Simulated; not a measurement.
CH4AlFO

The calculation's input:

```
crystal:
  periodic: [false, false, false]
  atoms:
    - { symbol: O, position_ang: [0.6122, 1.4261, -0.4316] }
    - { symbol: C, position_ang: [0.459, 0.4029, 0.4585] }
    - { symbol: F, position_ang: [1.6987, -0.0328, 0.7699] }
    - { symbol: Al, position_ang: [-0.4718, -1.0989, -0.371] }
    - { symbol: H, position_ang: [-0.3225, 1.9071, -0.4754] }
    - { symbol: H, position_ang: [-0.0518, 0.7455, 1.3901] }
    - { symbol: H, position_ang: [-1.9736, -0.92307, -0.93966] }
    - { symbol: H, position_ang: [0.29755, -2.49696, -0.60778] }
basis:
  gaussian: { orbitals: def2-SVP }
hamiltonian:
  xc: b3lyp
  dispersion: d4
relax:
  f_tol: 0.015
  max_steps: 40
output:
  orbitals: {}
```

Run with:

```sh
dft run input.yaml --threads 1 --pin off --max-ram 2048MiB --backend cpu --events-out ev --progress --plain --runs-dir out
```

The fields are those of the run's last geometry, not of the input's.

Theory: RKS B3LYP-D4/def2-SVP.

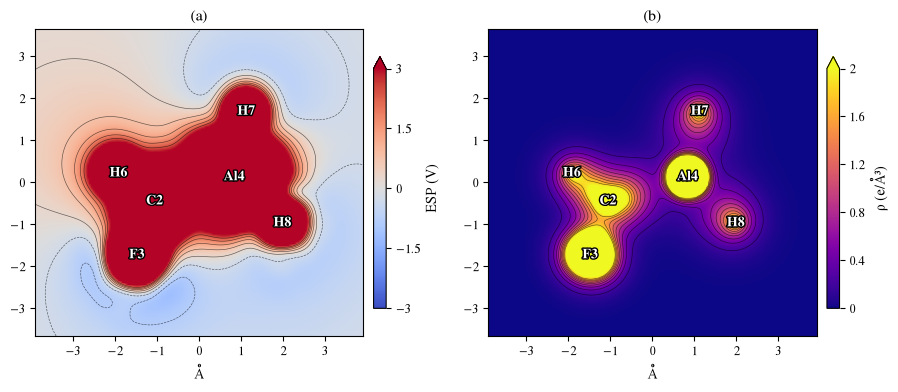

Figure 1. (a) molecular electrostatic potential; (b) electron density on the plane of atoms C2, Al4 and H8.

Read the bonding off the picture.

Answer.
- The plane passes through C, F, Al and H nuclei.
- C–F (1.37 Å): the density is about 2.1 e/Å³ at the midpoint, with its minimum of 1.7 e/Å³ about 0.5 Å from C.
- C–Al (1.98 Å): the density is about 0.65 e/Å³ at the midpoint.
- C–H (1.10 Å): ρ is about 2 e/Å³ halfway.
- Al–H (1.58 Å): ρ is about 0.54 e/Å³ halfway.
- In this plane, outside the dense part of the molecule, the potential is most negative (−1.2 V) near F3.

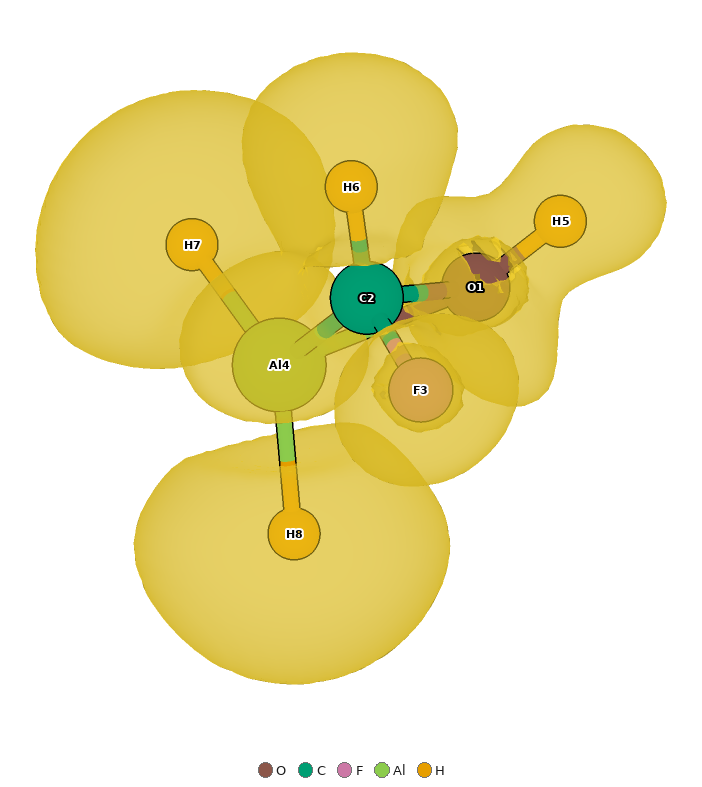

Figure 2. Isosurface of the ELF at 0.75 (yellow), seen at an oblique angle. Core shells and regions of very low density are left out.

Where are the electrons localised?

Answer. The ELF exceeds this value in three regions around hydrogen nuclei, one region on F in which the atom's valence shell and bonds are merged and one joined region spread over several atoms (H, O), in which their bonds and any lone pairs are merged.


C–F (1.37 Å): the ELF peaks at about 0.85 between the atoms (a shared but strongly polarised pair). C–O (1.46 Å): the ELF peaks at about 0.85 between the atoms; a shared but strongly polarised pair.

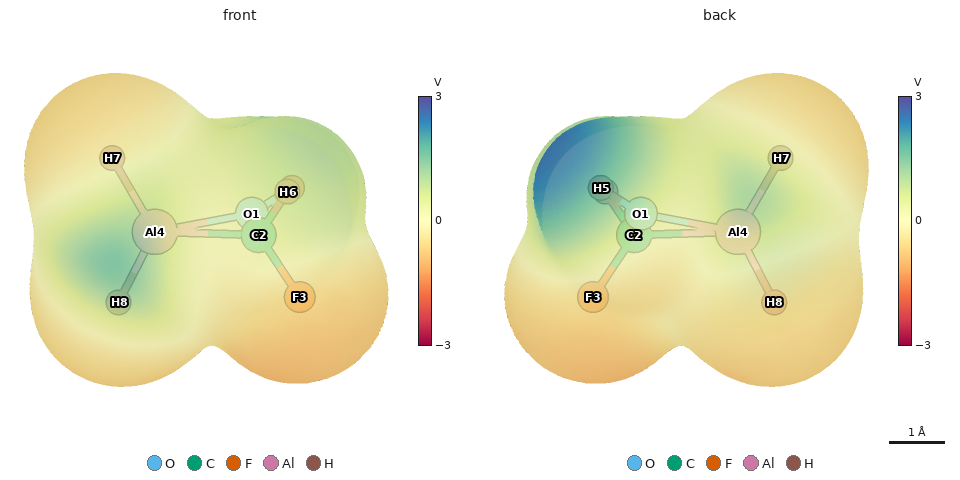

Figure 3. The electrostatic potential painted on the density surface at 0.001 e/bohr³, seen from the front and from behind; red is negative and blue positive.

Which sites attract a positive test charge, and which a negative one?

Answer. A positive charge is drawn to the negative regions and a negative charge to the positive ones. The most negative region (about −1.0 V, or −23 kcal/mol for a unit charge) lies over F3, the most positive (about +2.5 V, or +58 kcal/mol for a unit charge) over H5.

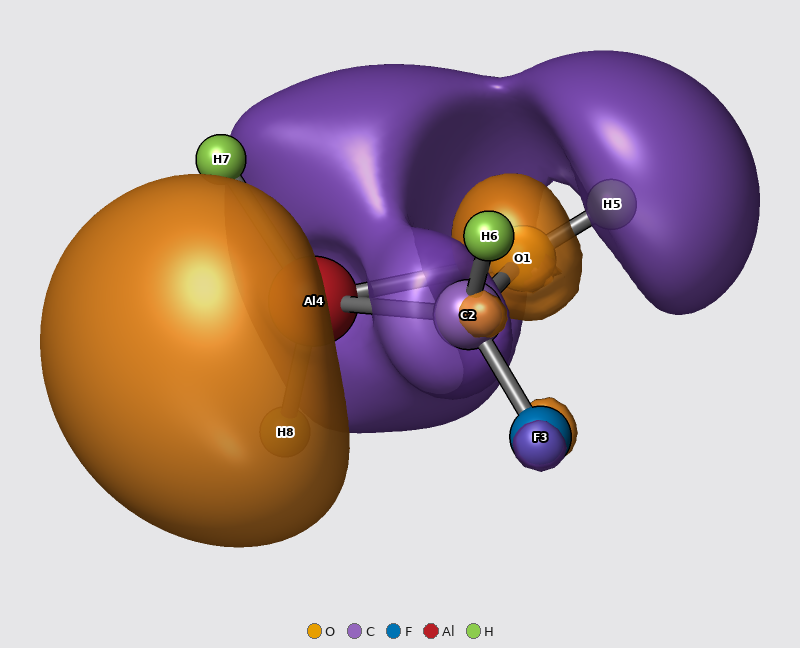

Figure 4. One frontier orbital at ±0.08 Å⁻³ᐟ² (orange and purple are the two phases), seen at a tilt.

Which orbital is it: HOMO or LUMO?

Answer. The LUMO, at −0.56 eV. It lies mainly on Al4 (about 60 %), H5 (about 10 %) and O1 (about 10 %).

Run time: the B3LYP-D4/def2-SVP relaxation behind this (8 atoms in its input) took 1.9 min on one thread of Arm Neoverse N1, with a peak memory of 0.15 GiB. The host was shared, and the program was a development build.
